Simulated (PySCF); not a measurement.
# Run report: C4H7NO, NMR shielding calculation

C4H7NO, computed with GIAO B97-2/pcSseg-1 NMR shielding, non-relativistic, gas phase (PySCF 2.14.0).

The geometry comes from this level: GFN2-xTB. It belongs to a series of runs on one base structure; here: B97-2/pcSseg-1; grid level 4; guess sap. Figures and captions count atoms from 1; the log counts them from 0 in places.

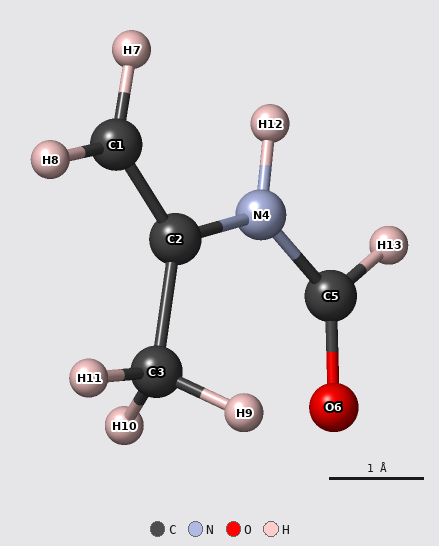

Fig. 1: The input geometry (ball-and-stick view, seen at a tilt; atoms are numbered from 1 in the order of the input). Bond lengths as drawn: C–C 1.33 to 1.49 Å, C–H 1.07 to 1.11 Å, C–N 1.36 to 1.40 Å, C–O 1.20 Å and H–N 1.01 Å.

Input file:
```
{"job": {"kind": "nmr", "xc": "B97-2", "basis": "pcSseg-1", "pop": true, "scf": {"guess": "sap"}, "grid": 4}, "charge": 0, "multiplicity": 1}
C     -0.935103     1.363978     0.836010
C     -0.363369     0.344645     0.202965
C     -1.127472    -0.708576    -0.526315
N      1.035942     0.235709     0.210250
C      1.820013    -0.709590    -0.362384
O      1.472572    -1.663484    -1.007283
H     -0.360581     2.112093     1.355550
H     -2.001684     1.480504     0.852664
H     -0.910609    -1.689850    -0.109288
H     -0.832215    -0.732469    -1.573256
H     -2.193452    -0.512578    -0.455408
H      1.502838     0.974799     0.717588
H      2.888734    -0.494695    -0.158822
```

The first line tells a small driver script what to run in PySCF; the rest is the geometry in Å.

Hardware: 1 CPU thread, shared host.

Launch command:
```bash
OMP_NUM_THREADS=1 python <driver script> task.json out
```

The program's output:
```
final grid: 280528 points
cycle   1  E = -276.2738369670  dE =  7.807e+00  |g| = 5.373e+00  |ddm| = 2.570e+01
cycle   2  E = -244.1808595951  dE =  3.209e+01  |g| = 1.184e+01  |ddm| = 2.803e+01
cycle   3  E = -283.9463531457  dE = -3.977e+01  |g| = 3.180e+00  |ddm| = 1.373e+01
cycle   4  E = -283.3648848434  dE =  5.815e-01  |g| = 2.773e+00  |ddm| = 3.719e+00
cycle   5  E = -286.0750255784  dE = -2.710e+00  |g| = 1.224e+00  |ddm| = 3.214e+00
cycle   6  E = -286.4236746416  dE = -3.486e-01  |g| = 4.392e-01  |ddm| = 1.219e+00
cycle   7  E = -286.4562058099  dE = -3.253e-02  |g| = 2.717e-01  |ddm| = 4.184e-01
cycle   8  E = -286.4721160056  dE = -1.591e-02  |g| = 6.126e-02  |ddm| = 2.301e-01
cycle   9  E = -286.4728524079  dE = -7.364e-04  |g| = 1.995e-02  |ddm| = 5.600e-02
cycle  10  E = -286.4729440934  dE = -9.169e-05  |g| = 5.687e-03  |ddm| = 1.976e-02
cycle  11  E = -286.4729513442  dE = -7.251e-06  |g| = 1.965e-03  |ddm| = 5.640e-03
cycle  12  E = -286.4729521597  dE = -8.155e-07  |g| = 3.569e-04  |ddm| = 1.240e-03
cycle  13  E = -286.4729521841  dE = -2.440e-08  |g| = 1.569e-04  |ddm| = 4.058e-04
cycle  14  E = -286.4729521893  dE = -5.268e-09  |g| = 3.936e-05  |ddm| = 1.516e-04
cycle  15  E = -286.4729521897  dE = -3.450e-10  |g| = 8.981e-06  |ddm| = 3.620e-05
converged SCF energy = -286.4729521897

GIAO shielding tensors (ppm)
atom      isotropic    diamagn.    paramagn.     s11        s22        s33       span
  0 C       93.005     254.805    -161.800      7.684    124.510    146.820    139.136
  1 C       38.424     255.735    -217.312    -76.053     54.496    136.827    212.880
  2 C      162.139     247.130     -84.991    151.694    157.643    177.080     25.385
  3 N       97.549     332.508    -234.959    -15.746    132.598    175.794    191.540
  4 C       30.518     244.210    -213.692    -67.394     69.012     89.937    157.331
  5 O      -94.781     402.066    -496.847   -420.643   -203.567    339.867    760.510
  6 H       27.676      32.185      -4.508     25.189     26.031     31.809      6.619
  7 H       27.701      31.448      -3.747     25.683     25.881     31.540      5.858
  8 H       28.991      30.071      -1.080     24.940     28.018     34.014      9.074
  9 H       28.990      30.060      -1.070     24.949     27.999     34.022      9.074
 10 H       30.026      30.011       0.015     25.884     29.292     34.901      9.017
 11 H       25.900      35.585      -9.686     22.469     27.517     27.714      5.245
 12 H       23.727      26.341      -2.614     19.442     24.087     27.653      8.211
```

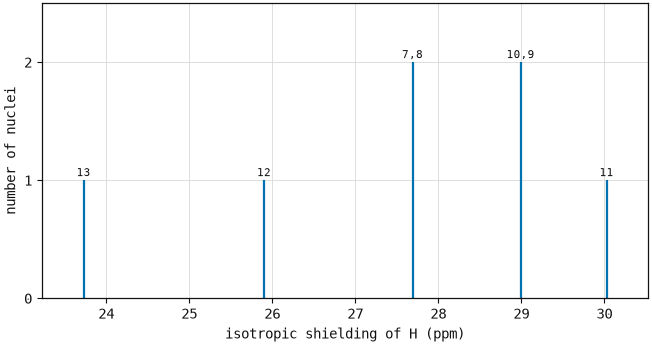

Fig. 2: Isotropic shieldings of the hydrogen nuclei in this fixed geometry, labelled by atom number; shielding grows to the right, so chemical shift grows to the left. The least shielded is H13 (23.7 ppm), the most shielded H11 (30.0 ppm).

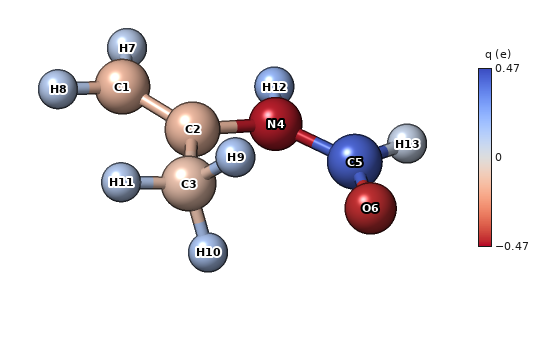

Fig. 3: Mulliken charges, as the colour of each atom (ball-and-stick view, seen at a tilt; atoms are numbered from 1 in the order of the input). By element: C −0.13 to +0.41, N −0.45, O −0.43 and H +0.06 to +0.19 e.

Key numbers:

```csv
quantity,value
outcome,converged
total energy,−286.472952 hartree
HOMO,−6.45 eV
LUMO,−0.26 eV
dipole moment,2.93 D
"isotropic shielding, C",30.5 to 162.1 ppm
"isotropic shielding, N",97.5 ppm
"isotropic shielding, O",−94.8 ppm
"isotropic shielding, H",23.7 to 30.0 ppm
wall time,25 s
peak memory,0.66 GiB
```

Notes:

Settings noted for this run: B97-2/pcSseg-1; grid level 4; guess sap.

Hardware: one thread of Intel Xeon 6975P-C. The machine was shared with other jobs.
